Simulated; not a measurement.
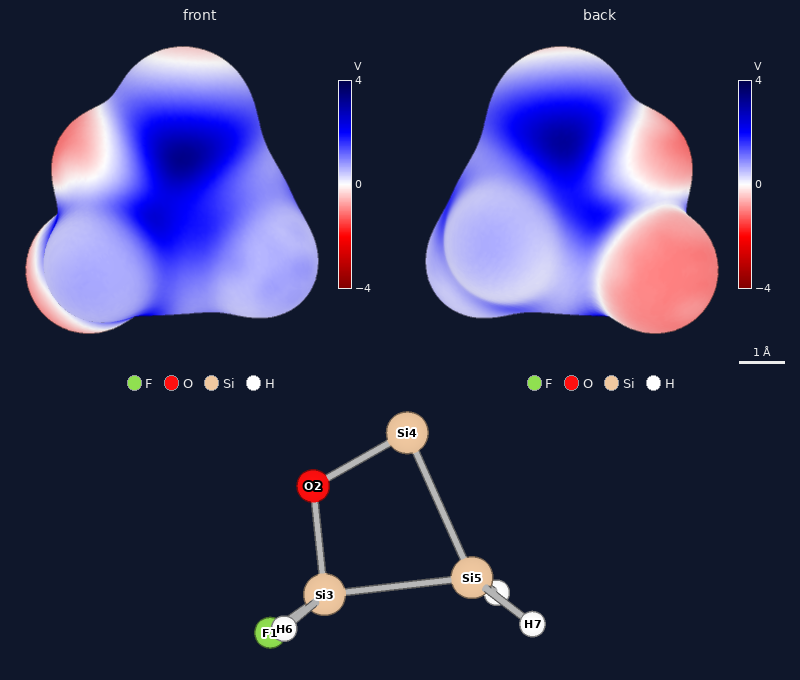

Figure 1: FH$_{3}$OSi$_{3}$. The electrostatic potential painted on the density surface at 0.004 e/bohr³, seen from the front and from behind; the colour scale runs from red (negative) to blue (positive). The bare structure is drawn below in the same view.

Geometry: r2SCAN-D4/def2-SVP.

The calculation used isolated molecule in a Gaussian basis; Kohn-Sham density functional theory, functional PBE0.

Input file:

```
crystal:
  periodic: [false, false, false]
  atoms:
    - {symbol: F, position_ang: [0.014328, -1.423410, 2.568869]}
    - {symbol: O, position_ang: [0.531810, 1.097079, 3.357938]}
    - {symbol: Si, position_ang: [0.401587, 0.052731, 2.013430]}
    - {symbol: Si, position_ang: [-0.358611, 2.528445, 3.189236]}
    - {symbol: Si, position_ang: [-1.290669, 1.411355, 1.155299]}
    - {symbol: H, position_ang: [1.741349, -0.072065, 1.375443]}
    - {symbol: H, position_ang: [-1.246617, 1.878903, -0.266008]}
    - {symbol: H, position_ang: [-2.625021, 0.784884, 1.436321]}
basis:
  gaussian:
    orbitals: def2-TZVPD
hamiltonian:
  xc: pbe0
output:
  forces: true
  orbitals: {seedname: orbitals}
```

Launched as:

```sh
dft run input.yaml --threads 1 --pin off --max-ram 2610MiB --events-out events.jsonl --progress --plain --runs-dir runs
```

### Where is the surface potential most negative and most positive?

The most negative region (about −1.1 V) lies over O2, the most positive (about +3.1 V) over Si4. O2 is a likely acceptor of a hydrogen bond.

### How polar is the molecule by this calculation?

Its dipole moment is 2.01 D.

Timing: the run behind this (8 atoms in its input) needed 9.9 s (wall time) on one thread of Intel Xeon 6975P-C (Granite Rapids). The host was shared, and the program was a development build.
